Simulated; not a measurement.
# GaH6P: energies of removing a hydrogen, by script

Wanted for GaH6P: energies of removing a hydrogen.

All numbers are computed with an electronic-structure code through its Python package. Level of theory: CCSD(T)/6-31G*.

### 1 The system

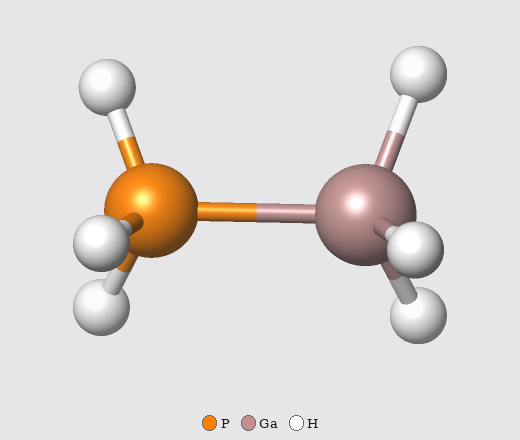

The structure that the script starts from, seen from a chosen angle (phosphorus orange, gallium pink, hydrogen white).

No structure file is read: the coordinates are typed or built in the script.

### 2 The script

Contents of gah6p_bde.py:

```python
import logging
import sys

import dft

logging.basicConfig(stream=sys.stdout, format='%(levelname)s %(message)s')
log = logging.getLogger('calc')
log.setLevel(logging.INFO)


def single_point(molecule, charge=0, unpaired=0):
    calc = molecule.calculation().basis(gaussian='6-31G*').correlation('CCSD(T)')
    if charge:
        calc = calc.charge(charge)
    if unpaired:
        calc = calc.spin('collinear', total=unpaired)
    report = calc.run(threads=1).report
    if report['published_state_doubts']:
        print('  doubts:', report['published_state_doubts'])
    return report['free_energy_ev']

def without(molecule, index):
    rest = dft.Crystal.molecule()
    for i, site in enumerate(molecule.cartesian_sites):
        if i != index:
            rest = rest.atom(site.symbol, site.position_ang)
    return rest

geometry_ang = [
    ('P', [-0.5532, -0.0181, -1.0003]),
    ('Ga', [0.5571, -0.0407, 0.961]),
    ('H', [-1.832, -0.6984, -0.8877]),
    ('H', [0.2541, -0.5334, -2.0379]),
    ('H', [-0.8955, 1.357, -1.355]),
    ('H', [0.7614, 1.4774, 1.5126]),
    ('H', [2.0262, -0.7152, 0.7176]),
    ('H', [-0.2259, -0.8857, 2.034]),
]
mol = dft.Crystal.molecule()
for symbol, xyz in geometry_ang:
    mol = mol.atom(symbol, xyz)

whole = single_point(mol, 0)
hydrogen = single_point(dft.Crystal.molecule().atom('H', (0, 0, 0)), 0, 1)
log.info(f'E(molecule) = {whole:.5f} eV, E(H) = {hydrogen:.5f} eV')
for index in [4, 7]:
    radical = single_point(without(mol, index), 0, 1)
    log.info(f'H{index}: homolysis {(radical + hydrogen - whole):.3f} eV')
```

### 3 The run

Run with:

```bash
> python gah6p_bde.py
```

Log:

```text
INFO E(molecule) = -61701.76090 eV, E(H) = -13.55761 eV
INFO H4: homolysis 3.501 eV
INFO H7: homolysis 3.149 eV
```

It took 19 s on 1 thread of Arm Neoverse V2, shared host; peak memory 0.28 GiB.

### 4 What the script built

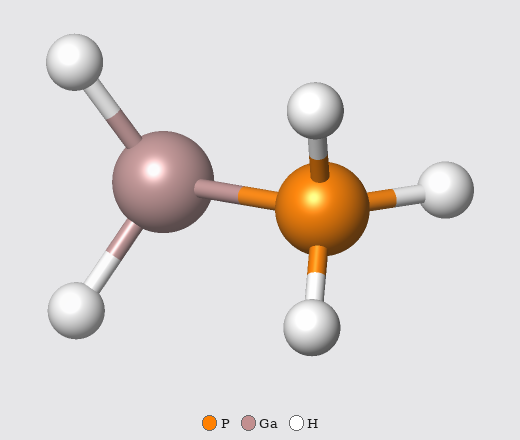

The system of run 4 as the script built it (7 atoms; phosphorus orange, gallium pink, hydrogen white).

Lines on the test bed's own set-up are left out of the output.

### 5 The engine's runs

One row for each of the 4 runs:

```csv
run,system,unpaired or total moment,energy (eV),<S²>,iterations in all,CPU time (s)
1,GaH6P,not set,-61701.7609,0.00,17,2.2
2,H,1,-13.5576,0.75,14,0.03
3,GaH5P,1,-61684.7027,0.76,67,7.8
4,GaH5P,1,-61685.0544,0.76,74,8.8
```

Totals carry meaning only in balanced differences at one level of theory.

### 6 Results

```
                                              quantity                          value
weakest bond to hydrogen among those tried (homolysis)  H7 (counted from 0), 3.149 eV
                                         runs compared                              4
```

In words: Atoms are numbered as in the script, from 0. The fragments aren't relaxed and zero-point energy is left out, so these aren't bond dissociation enthalpies. All 4 runs converged (14 to 74 cycles). The geometry is a force-field or estimated start, not a minimum of this method, and the basis set is short of its limit. All parts are taken at fixed geometry, without zero-point energy.
